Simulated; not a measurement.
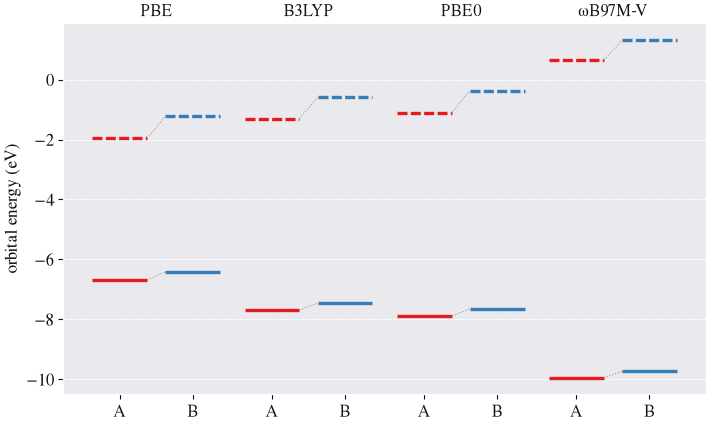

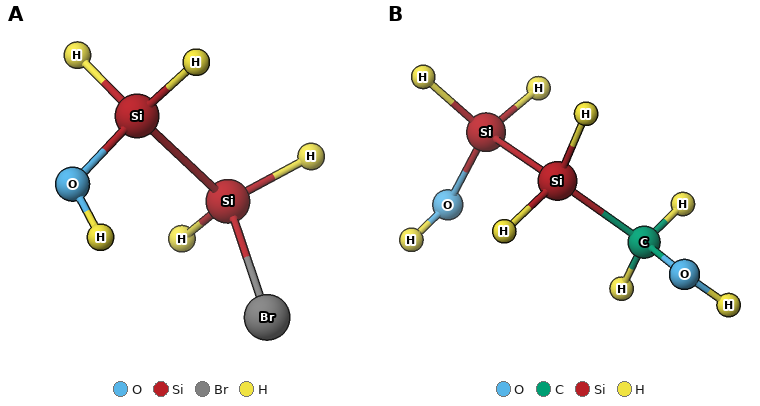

One change: A, Si₂H₅OBr (SMILES O[SiH2][SiH2]Br), becomes B, CH₈O₂Si₂ (SMILES OC[SiH2][SiH2]O). Br on Si is replaced by CH₃O (bound through C). HOMO (solid) and LUMO (dashed) computed in def2-TZVPP at PBE0-D4/def2-TZVP geometries, both minima by their frequencies, gas phase. Empty levels above zero depend strongly on the basis.

**What does the change do to HOMO and LUMO?**

PBE: the HOMO rises by 0.28 eV, the LUMO rises by 0.75 eV, and the separation goes from 4.73 to 5.20 eV. B3LYP: the HOMO rises by 0.22 eV, the LUMO rises by 0.72 eV, and the separation goes from 6.38 to 6.88 eV. PBE0: the HOMO rises by 0.23 eV, the LUMO rises by 0.76 eV, and the separation goes from 6.76 to 7.29 eV. ωB97M-V: the HOMO rises by 0.21 eV, the LUMO rises by 0.66 eV, and the separation goes from 10.60 to 11.05 eV.

**Do the functionals agree on the effect?**

They agree on the direction for both levels; the HOMO shift lies between 0.21 and 0.28 eV and the LUMO shift between 0.66 and 0.76 eV, while the separations themselves differ by up to 5.9 eV between functionals.

Known limits of this run: one conformer of each flexible molecule.
